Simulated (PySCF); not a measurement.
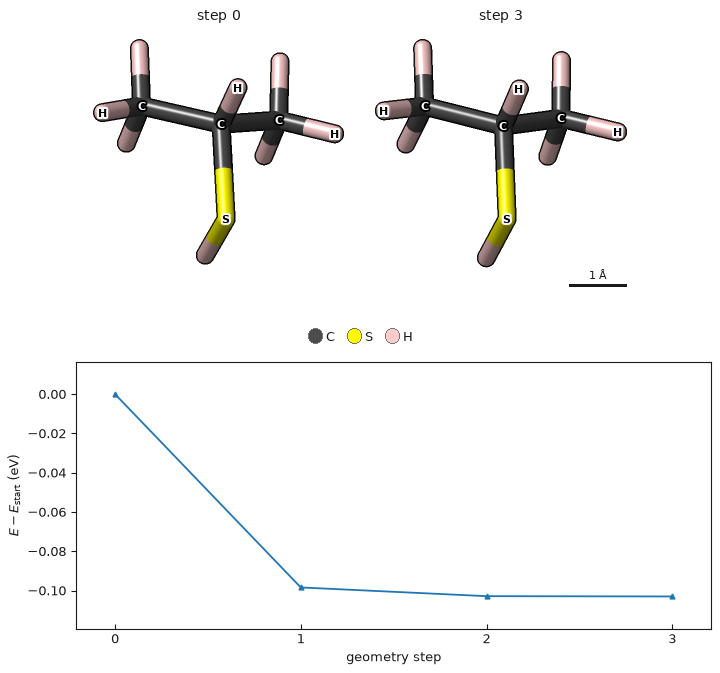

First and last geometry of a relaxation of C3H8S, with the history of the run. Style: stick. Shown at a tilt.

The start comes from GFN2-xTB. Its atoms were then displaced at random by about 0.01 Å.

Computed with PBE0-D3(BJ)/def2-SVP geometry optimisation, gas phase (PySCF). 

Q: What do the curves and the structures tell?

A: It converged. The atom that moves furthest after the best rigid fit is an H atom (0.050 Å). By element the largest moves are H 0.050 Å, C 0.037 Å, S 0.021 Å. Among the contacts that change: C–H 1.062 → 1.102 Å, C–S 1.862 → 1.832 Å, H–S 1.322 → 1.352 Å, C–H 1.118 → 1.103 Å. Bond angles that change, for instance: C–C–S 108.3° → 111.9°, C–C–H 111.3° → 108.9°, H–C–H 105.6° → 107.6°. After 3 geometry steps the energy has fallen by 0.103 eV.

Time and hardware: the PBE0-D3(BJ)/def2-SVP geometry optimisation behind this (12 atoms in its input) took 28 s of wall time on one thread of Intel Xeon Platinum 8259CL, with a peak memory of 0.41 GiB. The host was shared with other jobs, which can slow a run.
